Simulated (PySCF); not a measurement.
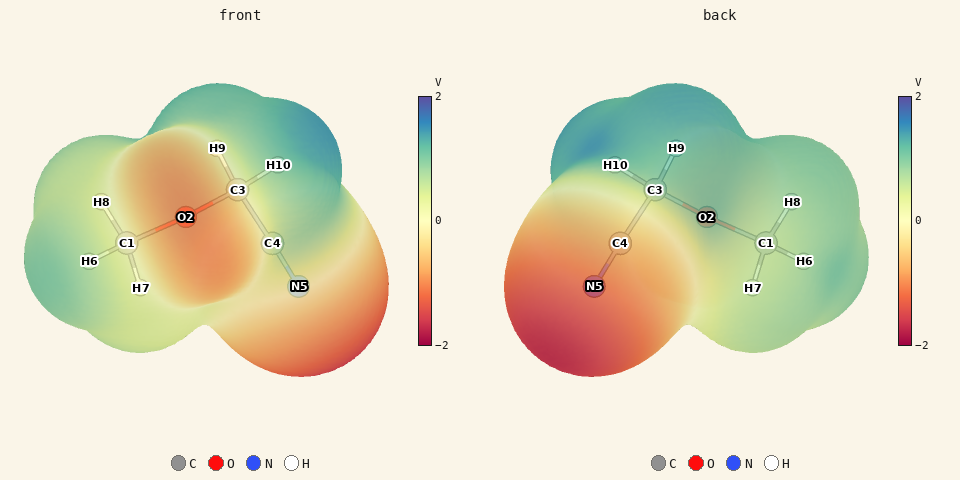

The picture shows: C3H5NO (SMILES COCC#N). The molecular electrostatic potential painted on the density surface at 0.002 e/bohr³, seen from the front and from behind; red is negative and blue positive.

Geometry: PBE0-D3(BJ)/def2-SVP.

Computed with PySCF 2.14.0, PBE0/pcSseg-1, SCF density, gas phase, non-relativistic.

The calculation's input:

```
{"job": {"xc": "PBE0", "basis": "pcSseg-1", "kind": "nmr", "pop": true}, "charge": 0, "multiplicity": 1}
C     -1.297037    -0.073583     0.427921
O     -0.466467     0.857212    -0.212908
C      0.696494     0.313842    -0.734340
C      1.634954    -0.164848     0.298668
N      2.348032    -0.545775     1.126032
H     -2.191307     0.466027     0.765058
H     -0.804890    -0.530098     1.306501
H     -1.606694    -0.883211    -0.260616
H      0.494604    -0.533927    -1.421012
H      1.201192     1.099017    -1.317832
```

Launched as:

```sh
OMP_NUM_THREADS=1 python ens_run.py task.json out
```

Which sites attract a positive test charge, and which a negative one?

A positive charge is drawn to the negative regions and a negative charge to the positive ones. The most negative region (about −1.7 V, or −39 kcal/mol for a unit charge) lies over N5, the most positive (about +1.4 V, or +32 kcal/mol for a unit charge) over C3 and H10. N5 is a likely acceptor of a hydrogen bond.

How polar is the molecule by this calculation?

Its dipole moment is 3.24 D.

The PBE0/pcSseg-1 NMR shielding run behind this (10 atoms in its input) needed 11 s on one thread of Arm Neoverse V1, with a peak memory of 0.53 GiB. The host was shared with other jobs, which can slow a run.
